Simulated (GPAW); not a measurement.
# Work function of CO/Ag(100) at several levels, part 2 of 2

How far do functional and basis move the work function of CO/Ag(100)?

GPAW 26.7.0; GPAW, PAW setups; slab in vacuum, relaxation (the session's first sound run).

So far, upper work function (eV): step 2 (relaxation, PBE, GPAW) 5.42; step 3 (the slab's potential, PBE, GPAW) 5.42; step 4 (self-consistent run: xc = "RPBE") 5.28.

## 5. Self-consistent run: xc = "LDA"

The same geometry under LDA, to see how far the functional moves the levels against the vacuum.

The input, run.py:

```python
import json
import numpy as np
from ase import Atoms
from gpaw import GPAW, PW

slab = Atoms(
    ['Ag', 'Ag', 'Ag', 'Ag', 'C', 'O'],
    positions=[
        [1.44603, 1.44603, 8.00000],
        [0.00000, 0.00000, 10.04500],
        [1.44603, 1.44603, 12.17409],
        [-0.00000, 0.00000, 14.31758],
        [1.44603, 0.00000, 16.04359],
        [1.44603, -0.00000, 17.20107]],
    cell=[[2.89207, 0.0, 0.0], [0.0, 2.89207, 0.0], [0.0, 0.0, 24.96625]],
    pbc=[True, True, False])

slab.calc = GPAW(mode=PW(500), xc='LDA', kpts={'size': (11, 11, 1), 'gamma': True},
                 occupations={'name': 'fermi-dirac', 'width': 0.1}, nbands='160%',
                 convergence={'density': 1e-05}, maxiter=200,
                 poissonsolver={'dipolelayer': 'xy'},
                 symmetry={'tolerance': 1e-3}, txt='slab.txt')
result = {}
energy = slab.get_potential_energy()
fermi = slab.calc.get_fermi_level()
v = slab.calc.get_electrostatic_potential().mean((0, 1)) - fermi
n = slab.calc.get_pseudo_density().mean((0, 1))
L = slab.cell[2, 2]
z = np.arange(len(v)) * L / len(v)
low, high = slab.positions[:, 2].min(), slab.positions[:, 2].max()
below, above = np.interp([low - 5.8, high + 5.8], z, v)
slopes = [np.interp(x, z, np.gradient(v, z)) for x in (low - 5.8, high + 5.8)]
eps = np.array([[slab.calc.get_eigenvalues(k, s) for k in range(len(slab.calc.get_ibz_k_points()))]
                for s in range(slab.calc.get_number_of_spins())]) - fermi
top, bottom = eps[eps < 0].max(), eps[eps > 0].min()
dipole = slab.get_dipole_moment()[2]
print(f'energy {energy:.4f} eV, Fermi level {fermi:.4f} eV, dipole {dipole:.5f} e A')
print(f'potential 5.8 A off the faces, from the Fermi level: lower {below:.4f} eV, upper {above:.4f} eV')
print(f'slope of the potential there: lower {slopes[0]:.5f}, upper {slopes[1]:.5f} eV/A')
print(f'nearest levels on the mesh: {top:.4f} and {bottom:.4f} eV')
print('magnetic moment', round(slab.get_magnetic_moment(), 3))
result.update(energy=energy, fermi=fermi, dipole=dipole, below=below, above=above, slopes=slopes, edges=[top, bottom],
              z=z.tolist(), v=v.tolist(), n=n.tolist(), positions=slab.positions.tolist(),
              forces=slab.get_forces(apply_constraint=False).tolist(), moments=slab.get_magnetic_moments().tolist())
json.dump(result, open('result.json', 'w'))
```

Command:

```
$ OMP_NUM_THREADS=1 OPENBLAS_NUM_THREADS=1 python run.py
```

The program printed:

```text
energy -30.3818 eV, Fermi level 0.0102 eV, dipole -0.04841 e A
potential 5.8 A off the faces, from the Fermi level: lower 4.7166 eV, upper 5.7757 eV
slope of the potential there: lower 0.00043, upper 0.00054 eV/A
nearest levels on the mesh: -0.0154 and 0.0152 eV
magnetic moment 0.0
```

Run time: 6.8 min. Hardware: 1 thread of Arm Neoverse V1, shared host; peak memory 0.44 GiB.

This step gave:

```yaml
dipole_along_the_normal: -0.04841 e·Å
levels_nearest_the_fermi_level_on_the_mesh: -0.01545, 0.01516 eV from the Fermi level
upper_work_function: 5.776 eV
lower_work_function: 4.717 eV
```

The upper face's work function is 5.776 eV, against 5.423 eV in the first plane-wave PBE run at this geometry.

## 6. OptPBE vdW: xc = "optPBE-vdW"

The same geometry under optPBE-vdW, to see how far the functional moves the levels against the vacuum (the van der Waals functionals take revPBE setups).

Edit run.py of step 5 so:

```diff
@@ -17,3 +17,3 @@
 
-slab.calc = GPAW(mode=PW(500), xc='LDA', kpts={'size': (11, 11, 1), 'gamma': True},
+slab.calc = GPAW(mode=PW(500), xc='optPBE-vdW', kpts={'size': (11, 11, 1), 'gamma': True},
                  occupations={'name': 'fermi-dirac', 'width': 0.1}, nbands='160%',
```

The program printed:

```text
energy -87.9434 eV, Fermi level 0.2937 eV, dipole -0.05510 e A
potential 5.8 A off the faces, from the Fermi level: lower 4.4720 eV, upper 5.6760 eV
slope of the potential there: lower 0.00039, upper 0.00051 eV/A
nearest levels on the mesh: -0.0019 and 0.0111 eV
magnetic moment 0.0
```

It took 8.4 min on 1 thread; peak memory 0.59 GiB.

Numbers from this step:

| Property | Result |
| --- | --- |
| dipole along the normal | -0.05510 e·Å |
| levels nearest the Fermi level on the mesh | -0.001885, 0.01110 eV from the Fermi level |
| upper work function | 5.676 eV |
| lower work function | 4.472 eV |

The electrostatic potential energy of an electron (without an applied field's), less the Fermi level, planar mean oscillates, so the rows of the table below give means over windows of 2.08 Å about each position, cut where the curve ends. Its maxima inside the range that stand out by 2 % of the span (Å: eV): 9.1: -0.910, 11.1: -0.297, 13.2: -0.285, 15.3: -0.893, 16.6: -1.35. Its minima: 8.0: -17.2, 10.1: -17.4, 12.2: -17.4, 14.3: -18.0, 16.1: -10.5, 17.2: -8.35.

The electrostatic potential energy of an electron (without an applied field's), less the Fermi level, planar mean by z; means over each step:

| z (Å) | electrostatic potential energy of an electron (without an applied field's), less the Fermi level, planar mean (eV) |
| --- | --- |
| 1.04 | 4.53 |
| 3.12 | 4.47 |
| 5.20 | 4.37 |
| 7.28 | -4.98 |
| 9.36 | -8.29 |
| 11.44 | -7.69 |
| 13.52 | -7.76 |
| 15.60 | -5.60 |
| 17.68 | 0.449 |
| 19.76 | 5.67 |
| 21.84 | 5.67 |
| 23.92 | 5.64 |

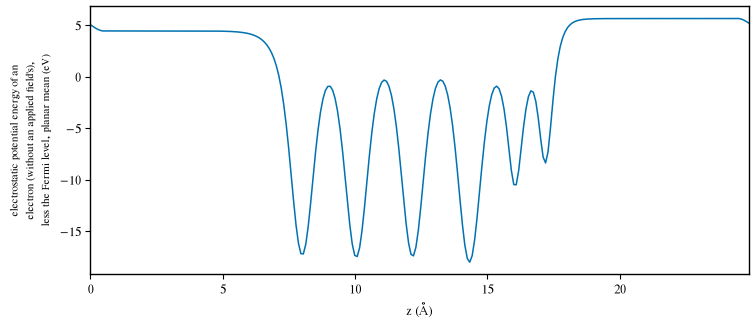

Electrostatic potential energy of an electron (without an applied field's), less the Fermi level, planar mean against z.

The upper face's work function is 5.676 eV, against 5.423 eV in the first plane-wave PBE run at this geometry.

## 7. Self-consistent run: xc = "revPBE"

The same geometry under revPBE, to see how far the functional moves the levels against the vacuum.

Edit run.py of step 6 so:

```diff
@@ -17,3 +17,3 @@
 
-slab.calc = GPAW(mode=PW(500), xc='optPBE-vdW', kpts={'size': (11, 11, 1), 'gamma': True},
+slab.calc = GPAW(mode=PW(500), xc='revPBE', kpts={'size': (11, 11, 1), 'gamma': True},
                  occupations={'name': 'fermi-dirac', 'width': 0.1}, nbands='160%',
```

The program printed:

```text
energy -23.0001 eV, Fermi level 0.5381 eV, dipole -0.05284 e A
potential 5.8 A off the faces, from the Fermi level: lower 4.1247 eV, upper 5.2795 eV
slope of the potential there: lower 0.00036, upper 0.00049 eV/A
nearest levels on the mesh: -0.0245 and 0.0139 eV
magnetic moment 0.0
```

The job ended after 9.4 min (1 thread; peak memory 0.44 GiB).

This step gave:

| Property | Result |
| --- | --- |
| dipole along the normal | -0.05284 e·Å |
| levels nearest the Fermi level on the mesh | -0.02448, 0.01388 eV from the Fermi level |
| upper work function | 5.279 eV |
| lower work function | 4.125 eV |

The electrostatic potential energy of an electron (without an applied field's), less the Fermi level, planar mean oscillates, so the rows of the table below give means over windows of 2.08 Å about each position, cut where the curve ends. Its maxima inside the range that stand out by 2 % of the span (Å: eV): 9.1: -0.903, 11.1: -0.293, 13.2: -0.296, 15.3: -0.987, 16.6: -1.54. Its minima: 8.0: -17.3, 10.1: -17.5, 12.2: -17.4, 14.3: -18.1, 16.1: -10.6, 17.2: -8.64.

Electrostatic potential energy of an electron (without an applied field's), less the Fermi level, planar mean against z; means over each step:

```csv
z (Å),"electrostatic potential energy of an electron (without an applied field's), less the Fermi level, planar mean (eV)"
1.04,4.18
3.12,4.12
5.20,4.04
7.28,-5.14
9.36,-8.32
11.44,-7.72
13.52,-7.81
15.60,-5.73
17.68,0.129
19.76,5.27
21.84,5.28
23.92,5.25
```

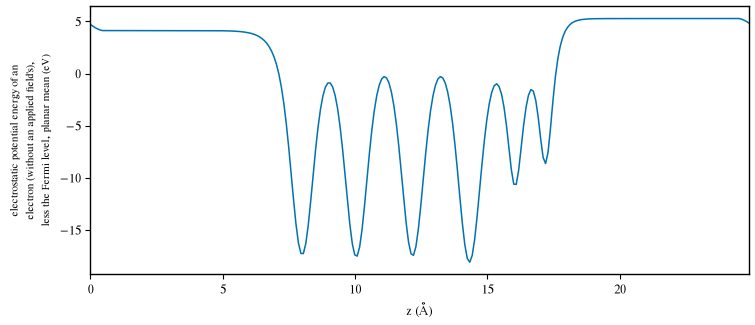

Electrostatic potential energy of an electron (without an applied field's), less the Fermi level, planar mean against z.

The upper face's work function is 5.279 eV, against 5.423 eV in the first plane-wave PBE run at this geometry.

## 8. Self-consistent run: xc = "vdW-DF2"

The same geometry under vdW-DF2, to see how far the functional moves the levels against the vacuum (the van der Waals functionals take revPBE setups).

Edit run.py of step 7 so:

```diff
@@ -17,3 +17,3 @@
 
-slab.calc = GPAW(mode=PW(500), xc='revPBE', kpts={'size': (11, 11, 1), 'gamma': True},
+slab.calc = GPAW(mode=PW(500), xc='vdW-DF2', kpts={'size': (11, 11, 1), 'gamma': True},
                  occupations={'name': 'fermi-dirac', 'width': 0.1}, nbands='160%',
```

The program printed:

```text
energy -413.3669 eV, Fermi level 0.2002 eV, dipole -0.05685 e A
potential 5.8 A off the faces, from the Fermi level: lower 4.7113 eV, upper 5.9529 eV
slope of the potential there: lower 0.00005, upper 0.00059 eV/A
nearest levels on the mesh: -0.0293 and 0.0654 eV
magnetic moment 0.0
```

Elapsed: 9 min, on 1 thread; peak memory 0.59 GiB.

This step gave:

| Item | Value |
| --- | --- |
| dipole along the normal | -0.05685 e·Å |
| levels nearest the Fermi level on the mesh | -0.02927, 0.06540 eV from the Fermi level |
| upper work function | 5.953 eV |
| lower work function | 4.711 eV |

The electrostatic potential energy of an electron (without an applied field's), less the Fermi level, planar mean oscillates, so the rows of the table below give means over windows of 2.08 Å about each position, cut where the curve ends. Its maxima inside the range that stand out by 2 % of the span (Å: eV): 9.1: -1.14, 11.1: -0.542, 13.2: -0.509, 15.3: -0.976, 16.6: -1.27. Its minima: 8.0: -17.3, 10.1: -17.6, 12.2: -17.6, 14.3: -18.1, 16.1: -10.4, 17.2: -8.15.

Electrostatic potential energy of an electron (without an applied field's), less the Fermi level, planar mean against z; means over each step:

```
z (Å)  electrostatic potential energy of an electron (without an applied field's), less the Fermi level, planar mean (eV)
 1.04                                                                                                                4.77
 3.12                                                                                                                4.71
 5.20                                                                                                                4.60
 7.28                                                                                                               -4.96
 9.36                                                                                                               -8.50
11.44                                                                                                               -7.91
13.52                                                                                                               -7.95
15.60                                                                                                               -5.64
17.68                                                                                                               0.667
19.76                                                                                                                5.94
21.84                                                                                                                5.95
23.92                                                                                                                5.92
```

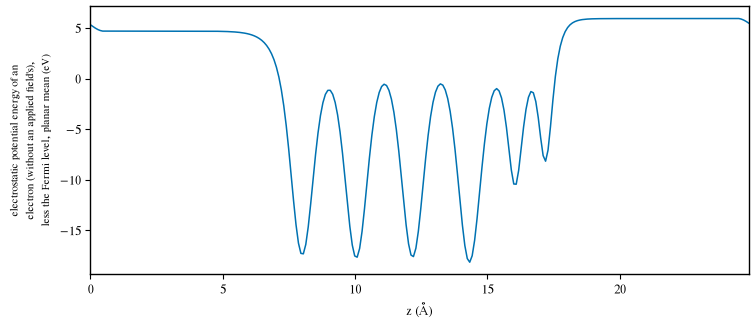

Electrostatic potential energy of an electron (without an applied field's), less the Fermi level, planar mean, plotted against z.

The upper face's work function is 5.953 eV, against 5.423 eV in the first plane-wave PBE run at this geometry.

## 9. Real-space grid: mode = "fd"

A real-space grid is a second complete basis, so it checks the plane-wave result.

Edit run.py of step 8 so:

```diff
@@ -3,3 +3,3 @@
 from ase import Atoms
-from gpaw import GPAW, PW
+from gpaw import GPAW
 
@@ -17,3 +17,3 @@
 
-slab.calc = GPAW(mode=PW(500), xc='vdW-DF2', kpts={'size': (11, 11, 1), 'gamma': True},
+slab.calc = GPAW(mode='fd', h=0.18, xc='PBE', kpts={'size': (11, 11, 1), 'gamma': True},
                  occupations={'name': 'fermi-dirac', 'width': 0.1}, nbands='160%',
```

The program printed:

```text
energy -25.8434 eV, Fermi level -4.8659 eV, dipole -0.05243 e A
potential 5.8 A off the faces, from the Fermi level: lower 4.2987 eV, upper 5.4331 eV
slope of the potential there: lower -0.00004, upper -0.00000 eV/A
nearest levels on the mesh: -0.0237 and 0.0135 eV
magnetic moment 0.0
```

The job ended after 31 min (1 thread; peak memory 1.8 GiB).

Numbers from this step:

```yaml
dipole_along_the_normal: -0.05243 e·Å
levels_nearest_the_fermi_level_on_the_mesh: -0.02367, 0.01348 eV from the Fermi level
upper_work_function: 5.433 eV
lower_work_function: 4.299 eV
```

The upper face's work function is 5.433 eV, against 5.423 eV in the first plane-wave PBE run at this geometry.

## 10. Atomic orbitals: mode = "lcao"

Atom-centred orbitals end a few angstrom from the surface, which tests how much the density's tail matters.

Edit run.py of step 9 so:

```diff
@@ -17,4 +17,4 @@
 
-slab.calc = GPAW(mode='fd', h=0.18, xc='PBE', kpts={'size': (11, 11, 1), 'gamma': True},
-                 occupations={'name': 'fermi-dirac', 'width': 0.1}, nbands='160%',
+slab.calc = GPAW(mode='lcao', basis='dzp', h=0.18, xc='PBE', kpts={'size': (11, 11, 1), 'gamma': True},
+                 occupations={'name': 'fermi-dirac', 'width': 0.1}, nbands='120%',
                  convergence={'density': 1e-05}, maxiter=200,
```

The program printed:

```text
energy -23.4139 eV, Fermi level -4.7615 eV, dipole -0.04549 e A
potential 5.8 A off the faces, from the Fermi level: lower 4.2694 eV, upper 5.2536 eV
slope of the potential there: lower -0.00003, upper 0.00000 eV/A
nearest levels on the mesh: -0.0116 and 0.0038 eV
magnetic moment 0.0
```

Wall time 31 min (1 thread); peak memory 0.49 GiB.

This step gave:

```yaml
dipole_along_the_normal: -0.04549 e·Å
levels_nearest_the_fermi_level_on_the_mesh: -0.01164, 0.003815 eV from the Fermi level
upper_work_function: 5.254 eV
lower_work_function: 4.269 eV
```

The electrostatic potential energy of an electron (without an applied field's), less the Fermi level, planar mean oscillates, so the rows of the table below give means over windows of 2.1 Å about each position, cut where the curve ends. Its maxima inside the range that stand out by 2 % of the span (Å: eV): 9.0: -0.766, 11.1: -0.200, 13.2: -0.202, 15.3: -0.872, 16.7: -1.39. Its minima: 8.0: -17.3, 10.1: -17.5, 12.2: -17.3, 14.4: -18.0, 16.0: -10.7, 17.2: -8.48.

The electrostatic potential energy of an electron (without an applied field's), less the Fermi level, planar mean by z; means over each step:

| z (Å) | electrostatic potential energy of an electron (without an applied field's), less the Fermi level, planar mean (eV) |
| --- | --- |
| 1.05 | 4.28 |
| 3.15 | 4.27 |
| 5.25 | 4.17 |
| 7.35 | -5.51 |
| 9.45 | -8.23 |
| 11.55 | -7.69 |
| 13.65 | -7.89 |
| 15.75 | -4.81 |
| 17.85 | 0.764 |
| 19.95 | 5.25 |
| 22.05 | 5.25 |
| 24.15 | 5.25 |

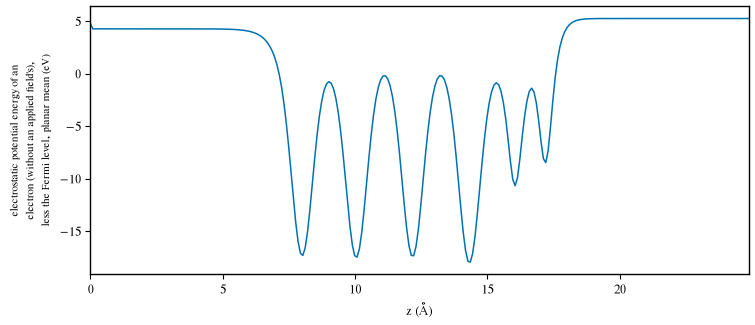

Electrostatic potential energy of an electron (without an applied field's), less the Fermi level, planar mean, plotted against z.

The upper face's work function is 5.254 eV, against 5.423 eV in the first plane-wave PBE run at this geometry.

## 11. Cost and result by level

Times are for 1 thread of Arm Neoverse V1, shared host. The series side by side:

```
no.         run  upper work function (eV)  lower work function (eV)     time  memory (GiB)
  1          pw                     5.423                     4.299   13 min          0.44
  2        RPBE                     5.280                     4.098  9.1 min          0.44
  3         LDA                     5.776                     4.717  6.8 min          0.44
  4  optPBE vdW                     5.676                     4.472  8.4 min          0.59
  5      revPBE                     5.279                     4.125  9.4 min          0.44
  6     vdW DF2                     5.953                     4.711    9 min          0.59
  7          fd                     5.433                     4.299   31 min           1.8
  8        lcao                     5.254                     4.269   31 min          0.49
```

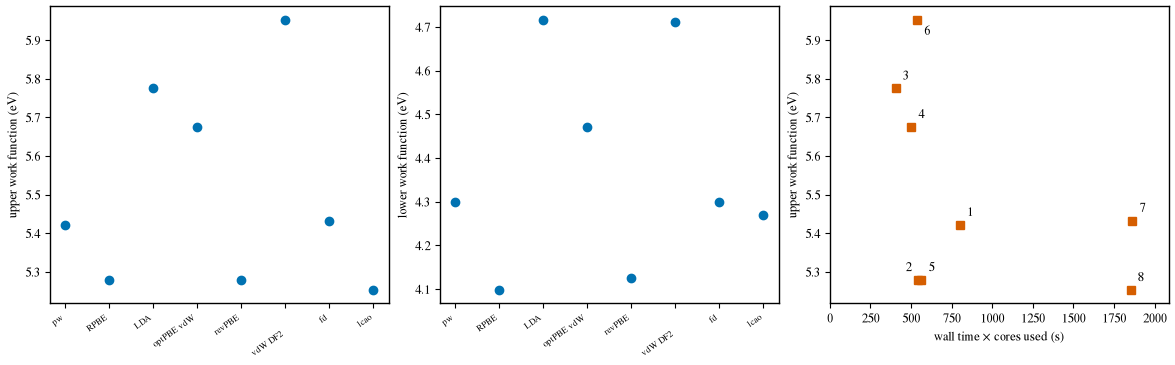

The series as plots; the last panel sets the first result against cost, with the runs numbered as in the table.

## 12. Side by side

Results and costs are gathered.

This step: comparison of work functions, dipole and cost (GPAW 26.7.0).

Ladder, by row:

```
      step  code  work function, upper (eV)  work function, lower (eV)  dipole (e Å)  wall time (s)  peak memory (GiB)  threads
        pw  GPAW                      5.423                      4.299      -0.05142          802.3               0.44        1
      RPBE  GPAW                       5.28                      4.098      -0.05407          544.7               0.44        1
       LDA  GPAW                      5.776                      4.717      -0.04841          407.5               0.44        1
optPBE-vdW  GPAW                      5.676                      4.472       -0.0551          502.4               0.59        1
    revPBE  GPAW                      5.279                      4.125      -0.05284          564.2               0.44        1
   vdW-DF2  GPAW                      5.953                      4.711      -0.05685          537.3               0.59        1
        fd  GPAW                      5.433                      4.299      -0.05243           1863               1.82        1
      lcao  GPAW                      5.254                      4.269      -0.04549           1852               0.49        1
```

## 13. A changed run

One more run, with changed settings.

This step: GPAW, PAW setups; slab in vacuum (GPAW 26.7.0).

Edit run.py of step 10 so:

```diff
@@ -3,3 +3,3 @@
 from ase import Atoms
-from gpaw import GPAW
+from gpaw import GPAW, PW
 
@@ -17,5 +17,5 @@
 
-slab.calc = GPAW(mode='lcao', basis='dzp', h=0.18, xc='PBE', kpts={'size': (11, 11, 1), 'gamma': True},
-                 occupations={'name': 'fermi-dirac', 'width': 0.1}, nbands='120%',
-                 convergence={'density': 1e-05}, maxiter=200,
+slab.calc = GPAW(mode=PW(500), xc='PBE', kpts={'size': (11, 11, 1), 'gamma': True},
+                 occupations={'name': 'fermi-dirac', 'width': 0.1}, nbands='160%',
+                 convergence={'density': 1e-05}, maxiter=100,
                  poissonsolver={'dipolelayer': 'xy'},
@@ -30,4 +30,4 @@
 low, high = slab.positions[:, 2].min(), slab.positions[:, 2].max()
-below, above = np.interp([low - 5.8, high + 5.8], z, v)
-slopes = [np.interp(x, z, np.gradient(v, z)) for x in (low - 5.8, high + 5.8)]
+below, above = np.interp([low - 1.0, high + 1.0], z, v)
+slopes = [np.interp(x, z, np.gradient(v, z)) for x in (low - 1.0, high + 1.0)]
 eps = np.array([[slab.calc.get_eigenvalues(k, s) for k in range(len(slab.calc.get_ibz_k_points()))]
@@ -37,3 +37,3 @@
 print(f'energy {energy:.4f} eV, Fermi level {fermi:.4f} eV, dipole {dipole:.5f} e A')
-print(f'potential 5.8 A off the faces, from the Fermi level: lower {below:.4f} eV, upper {above:.4f} eV')
+print(f'potential 1.0 A off the faces, from the Fermi level: lower {below:.4f} eV, upper {above:.4f} eV')
 print(f'slope of the potential there: lower {slopes[0]:.5f}, upper {slopes[1]:.5f} eV/A')
```

The program printed:

```text
energy -25.1794 eV, Fermi level 0.4008 eV, dipole -0.05142 e A
potential 1.0 A off the faces, from the Fermi level: lower 1.2535 eV, upper 4.9980 eV
slope of the potential there: lower -8.39807, upper 1.76994 eV/A
nearest levels on the mesh: -0.0238 and 0.0138 eV
magnetic moment 0.0
```

Elapsed: 13 min, on 1 thread; peak memory 0.44 GiB.

The run finished. A setting was moved off its sound value on purpose, so it serves as a test and not as the result.

The fault put into the input: the potential probed 1 A off the face (probe = 1.0).

## 14. Summary of results

| Quantity | Value |
| --- | --- |
| work function, upper and lower face | 5.423 and 4.299 eV |
| dipole along the normal | -0.0514 e Å |

What this shows: With plane waves and PBE the work function is 5.42 eV on the upper face and 4.30 eV on the lower. The two faces differ by 1.1 eV, the step that the slab's dipole makes (e p/(ε0 A) gives 1.1 eV), so the dipole layer is needed. Over the sound runs of the table the upper face's work function spans 5.254 (lcao) to 5.953 eV (vdW-DF2). Atomic orbitals miss the plane-wave value by -0.17 eV, since they describe the tail of the density in the vacuum poorly. The cell of 8.36 Å² holds one CO, started on one chosen site; other sites and coverages weren't tried. The in-plane lattice was kept as typed, which isn't the functional's own and leaves some strain; spin-orbit coupling and temperature are left out.

[Logs are printed without paths, hosts, clocks, repeated set-up lines and the standing remarks that a program may print on its own settings, such as how far it seeks lower states.]

[Hosts, paths, dates, database ids (printed as entryN), source tags and the programs' standing remarks are cut or masked in the printed files.]
